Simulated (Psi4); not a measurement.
# Run report: SiH3, single-point calculation

SiH3, multiplicity 2, computed with HF/6-311+G**, UHF (Psi4 1.11).

The geometry comes from this level: PBE0-D4/def2-TZVP.

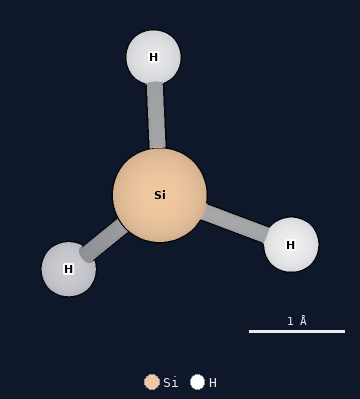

**Figure 1.** The structure (ball-and-stick view, seen at a tilt). Bond lengths as drawn: H–Si 1.49 Å.

## Input file (calc.py)
```python
import psi4

psi4.set_memory('1600 MB')
psi4.set_num_threads(1)
psi4.core.set_output_file('h3si.out', False)

m = psi4.geometry("""
0 2
Si     0.293780    -0.026900    -0.164030
H      0.559150     0.665300     1.123900
H     -0.224040    -1.401650     0.060130
H     -0.628890     0.763250    -1.019990
units angstrom
symmetry c1
""")

psi4.set_options({
    'reference': 'uhf',
    'puream': True,
    'scf_type': 'pk',
    'maxiter': 100,
})

e = psi4.energy("hf/6-311+G**")
print(f'hf/6-311+G** energy: {e:.10f} Eh')
```

Run on 1 thread of AMD EPYC (Zen 5), 16 GiB of memory available, shared host.

Run as:
```bash
python calc.py
```

## The program's output
```
=> Loading Basis Set <=

    Name: 6-311+G**
    Role: ORBITAL
    Keyword: BASIS

         ---------------------------------------------------------
                                   SCF
                              UHF Reference
                        1 Threads,   1525 MiB Core
         ---------------------------------------------------------

  ==> Geometry <==

    Molecular point group: c1
    Full point group: C1

    Geometry (in Angstrom), charge = 0, multiplicity = 2:

       Center              X                  Y                   Z               Mass
    ------------   -----------------  -----------------  -----------------  -----------------
         SI           0.038203226073    -0.003498082856    -0.021330828105    27.976926534650
         H            0.303573226073     0.688701917144     1.266599171895     1.007825032230
         H           -0.479616773927    -1.378248082856     0.202829171895     1.007825032230
         H           -0.884466773927     0.786651917144    -0.877290828105     1.007825032230

  Running in c1 symmetry.

  Rotational constants: A =      4.70245  B =      4.70238  C =      2.77977 [cm^-1]
  Rotational constants: A = 140975.81792  B = 140973.94612  C =  83335.43846 [MHz]
  Nuclear repulsion =   15.603296005737015

  Charge       = 0
  Multiplicity = 2
  Electrons    = 17
  Nalpha       = 9
  Nbeta        = 8

  ==> Algorithm <==

  SCF Algorithm Type is PK.
  DIIS enabled.
  MOM disabled.
  Fractional occupation disabled.
  Guess Type is SAD.
  Energy threshold   = 1.00e-06
  Density threshold  = 1.00e-06
  Integral threshold = 1.00e-12

  ==> Primary Basis <==

  Basis Set: 6-311+G**
    Blend: 6-311+G**
    Number of shells: 26
    Number of basis functions: 48
    Number of Cartesian functions: 49
    Spherical Harmonics?: true
    Max angular momentum: 2

  ==> Integral Setup <==

  Using in-core PK algorithm.
   Calculation information:
      Number of atoms:                   4
      Number of AO shells:              26
      Number of primitives:             43
      Number of atomic orbitals:        49
      Number of basis functions:        48

      Integral cutoff                 1.00e-12
      Number of threads:                 1

  Performing in-core PK
  Using 1384152 doubles for integral storage.
  We computed 61776 shell quartets total.
  Whereas there are 61776 unique shell quartets.

  ==> DiskJK: Disk-Based J/K Matrices <==

    J tasked:                  Yes
    K tasked:                  Yes
    wK tasked:                  No
    Memory [MiB]:             1144
    Schwarz Cutoff:          1E-12

  Minimum eigenvalue in the overlap matrix is 1.6233835277E-02.
  Reciprocal condition number of the overlap matrix is 3.1691412637E-03.
    Using symmetric orthogonalization.

  ==> Pre-Iterations <==

  SCF Guess: Superposition of Atomic Densities via on-the-fly atomic UHF (no occupation information).

   -------------------------
    Irrep   Nso     Nmo
   -------------------------
     A         48      48
   -------------------------
    Total      48      48
   -------------------------

  ==> Iterations <==

                        Total Energy        Delta E     RMS |[F,P]|

   @UHF iter SAD:  -290.09217366111744   -2.90092e+02   0.00000e+00
   @UHF iter   1:  -290.61057712981835   -5.18403e-01   3.78982e-03 DIIS/ADIIS
   @UHF iter   2:  -290.62921866140857   -1.86415e-02   1.13593e-03 DIIS/ADIIS
   @UHF iter   3:  -290.63147856483545   -2.25990e-03   3.79321e-04 DIIS/ADIIS
   @UHF iter   4:  -290.63214882080121   -6.70256e-04   8.03299e-05 DIIS
   @UHF iter   5:  -290.63218671493627   -3.78941e-05   2.50340e-05 DIIS
   @UHF iter   6:  -290.63219072495451   -4.01002e-06   6.64390e-06 DIIS
   @UHF iter   7:  -290.63219095845443   -2.33500e-07   1.28259e-06 DIIS
   @UHF iter   8:  -290.63219096566837   -7.21394e-09   2.33292e-07 DIIS
  Energy and wave function converged.

  ==> Post-Iterations <==

   @Spin Contamination Metric:   4.217299747E-03
   @S^2 Expected:                7.500000000E-01
   @S^2 Observed:                7.542172997E-01
   @S   Expected:                5.000000000E-01
   @S   Observed:                5.000000000E-01

    Orbital Energies [Eh]
    ---------------------

    Alpha Occupied:

       1A    -68.789323     2A     -6.136668     3A     -4.250520
       4A     -4.240253     5A     -4.240253     6A     -0.729641
       7A     -0.491538     8A     -0.491536     9A     -0.334821

    Alpha Virtual:

      10A      0.068556    11A      0.077962    12A      0.077962
      13A      0.083756    14A      0.149447    15A      0.149448
      16A      0.190364    17A      0.367653    18A      0.367653
      19A      0.375798    20A      0.489402    21A      0.511222
      22A      0.511224    23A      0.607489    24A      0.735607
      25A      0.735608    26A      0.882238    27A      1.075019
      28A      1.075021    29A      1.424616    30A      1.428149
      31A      1.428150    32A      1.524683    33A      1.642613
      34A      1.642614    35A      1.787145    36A      1.861980
      37A      1.861984    38A      2.134550    39A      2.396168
      40A      2.396168    41A      2.882033    42A      2.882038
      43A      2.950063    44A      5.993596    45A     12.186127
      46A     12.304446    47A     12.304449    48A    143.770437

    Beta Occupied:

       1A    -68.782713     2A     -6.127756     3A     -4.235954
       4A     -4.235954     5A     -4.226872     6A     -0.682472
       7A     -0.484035     8A     -0.484033

    Beta Virtual:

       9A      0.025175    10A      0.074794    11A      0.078964
      12A      0.078964    13A      0.115389    14A      0.171661
      15A      0.171662    16A      0.209108    17A      0.371761
      18A      0.371761    19A      0.420707    20A      0.506998
      21A      0.529034    22A      0.529037    23A      0.623472
      24A      0.778776    25A      0.778777    26A      0.943098
      27A      1.085168    28A      1.085170    29A      1.441652
      30A      1.441652    31A      1.465655    32A      1.525387
      33A      1.651411    34A      1.651412    35A      1.793067
      36A      1.866445    37A      1.866449    38A      2.138092
      39A      2.399909    40A      2.399910    41A      2.884684
      42A      2.884689    43A      2.952092    44A      6.006270
      45A     12.205624    46A     12.307775    47A     12.307778
      48A    143.775435

    Final Occupation by Irrep:
              A
    DOCC [     8 ]
    SOCC [     1 ]
    NA   [     9 ]
    NB   [     8 ]

  @UHF Final Energy:  -290.63219096566837

   => Energetics <=

    Nuclear Repulsion Energy =             15.6032960057370147
    One-Electron Energy =                -433.5066373505883917
    Two-Electron Energy =                 127.2711503791829841
    Total Energy =                       -290.6321909656683715

  UHF NO Occupations:
  HONO-2 :    7  A 1.9997491
  HONO-1 :    8  A 1.9983964
  HONO-0 :    9  A 1.0000000
  LUNO+0 :   10  A 0.0016036
  LUNO+1 :   11  A 0.0002509
  LUNO+2 :   12  A 0.0002509
  LUNO+3 :   13  A 0.0000041

Computation Completed

Properties will be evaluated at   0.000000,   0.000000,   0.000000 [a0]

Properties computed using the SCF density matrix

 Multipole Moments:

 ------------------------------------------------------------------------------------
     Multipole            Electronic (a.u.)      Nuclear  (a.u.)        Total (a.u.)
 ------------------------------------------------------------------------------------

 L = 1.  Multiply by 2.5417464519 to convert [e a0] to [Debye]
 Dipole X            :          1.0795232           -0.9933632            0.0861600
 Dipole Y            :         -0.0988491            0.0909574           -0.0078916
 Dipole Z            :         -0.6027612            0.5546458           -0.0481154
 Magnitude           :                                                    0.0989996

 ------------------------------------------------------------------------------------

	total time  =          1 seconds =       0.02 minutes
```

## Standard output
```
hf/6-311+G** energy: -290.6321909657 Eh
```

## Results in brief

| quantity | value |
| --- | --- |
| outcome | converged |
| total energy | −290.632191 hartree |
| basis functions | 48 |
| ⟨S²⟩ | 0.754 |
| dipole moment | 0.25 D |
| wall time | 2.1 s |
| peak memory | 0.19 GiB |
